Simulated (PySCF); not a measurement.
**Run report: C$_{5}$H$_{11}$Cl, single-point calculation**

- system: C$_{5}$H$_{11}$Cl (1-chloropentane)
- method: BLYP/6-31G*, RKS (PySCF 2.14.0)

The geometry comes from this level: GFN2-xTB.

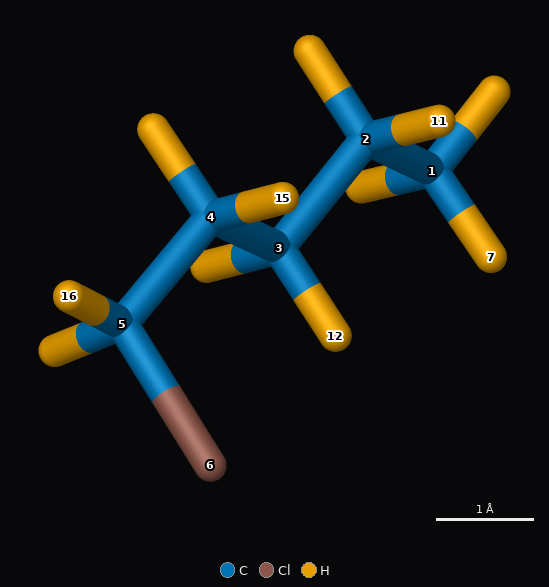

Figure 1. The structure as given in the input (stick view, seen at a tilt; atoms are numbered from 1 in the order of the input). Bond lengths as drawn: C–C 1.52 to 1.53 Å, C–Cl 1.79 Å and C–H 1.09 Å.

**Summary**

| quantity | value |
| --- | --- |
| outcome | converged |
| total energy | −657.192028 hartree |
| basis functions | 110 |
| HOMO | −6.48 eV |
| LUMO | 0.38 eV |
| dipole moment | 2.02 D |
| hardware | 1 thread of Arm Neoverse V2, 24 GiB of memory available, shared host |
| wall time | 47 s |
| peak memory | 0.61 GiB |

**The input (job.py)**
```python
from pyscf import gto, dft

mol = gto.M(
    atom='''
C     -1.545410    -1.633230    -1.200500
C     -0.884480    -1.081490     0.056300
C      0.058110     0.075270    -0.265420
C      0.735700     0.625600     0.987340
C      1.693050     1.763880     0.678780
Cl     0.816540     3.193550     0.061430
H     -2.126310    -0.859120    -1.696740
H     -2.210830    -2.456850    -0.953190
H     -0.794710    -1.997160    -1.898530
H     -0.324040    -1.878110     0.551510
H     -1.654690    -0.738030     0.750420
H     -0.504450     0.875590    -0.749370
H      0.822770    -0.266400    -0.967330
H      1.308820    -0.169050     1.472850
H     -0.022380     0.971380     1.692920
H      2.223300     2.092030     1.572780
H      2.409030     1.482150    -0.093250
''',
    basis='6-31g*',
    max_memory=1860,
    verbose=3,
)

mf = dft.RKS(mol)
mf.xc = 'blyp'
mf.conv_tol = 1e-10
mf.grids.level = 5
mf.kernel()
if not mf.converged:
    mf = mf.newton().run(mf.mo_coeff, mf.mo_occ)

energy = mf.e_tot
print(f'total energy: {energy:.8f} hartree')
```

Command:
```bash
OMP_NUM_THREADS=1 python job.py
```

**Log**
```
converged SCF energy = -657.192027577566
total energy: -657.19202758 hartree
```

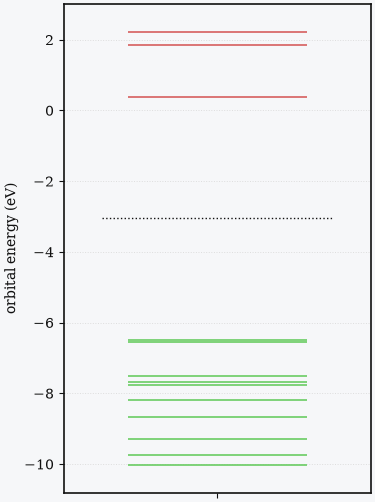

Figure 2. Orbital energies near the frontier; the dotted line parts filled from empty levels, and levels within 0.02 eV of each other stand side by side. Highest filled −6.48 eV, lowest empty 0.38 eV, 6.86 eV apart.
